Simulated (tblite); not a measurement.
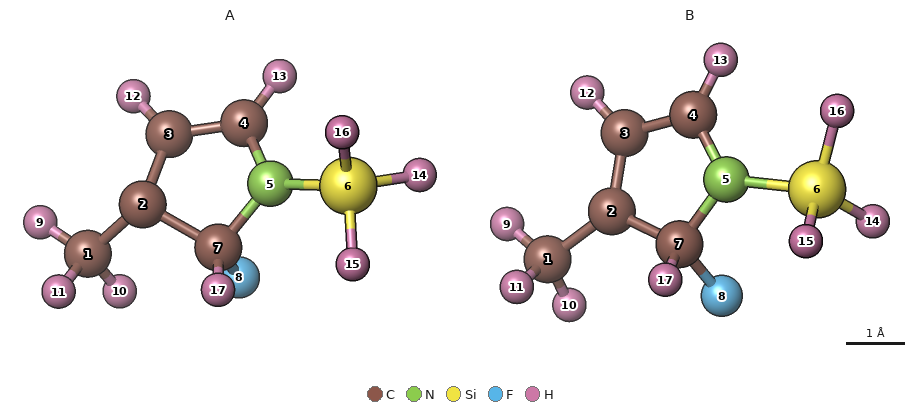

Two geometries of C₅H₉FNSi (multiplicity 2), drawn at one scale. One is the start of a relaxation, the other its converged end. The picture is a ball-and-stick view, seen at a tilt.

Computed with GFN2-xTB geometry optimisation, gas phase (tblite 0.8.0). 

Q: Which of the two is the end point?

A: Structure B is the relaxed one. The energy falls by 33.0 kcal/mol in 152 geometry steps. The atom that moves furthest after the best rigid fit is H16 (1.19 Å). Largest moves by element: H 1.19 Å, F 0.72 Å, C 0.55 Å, Si 0.27 Å, N 0.20 Å. Near-neighbour distances that change, for instance: C2–C3 1.475 → 1.379 Å, C4–N5 1.436 → 1.377 Å, C3–C4 1.330 → 1.383 Å, C7–F8 1.371 → 1.414 Å. Bond angles that change, for instance: C1–C2–C7 108.5° → 122.9°, C1–C2–C3 116.7° → 130.3°, F8–C7–H17 114.2° → 102.8°. Among other motions, torsion angles change about N5–Si6 by about 45°.

Time and hardware: the GFN2-xTB geometry optimisation behind this (17 atoms in its input) took 0.84 s (wall time) on one thread of Arm Neoverse V2, with a peak memory of 0.18 GiB. The host was shared, so the time is rough.
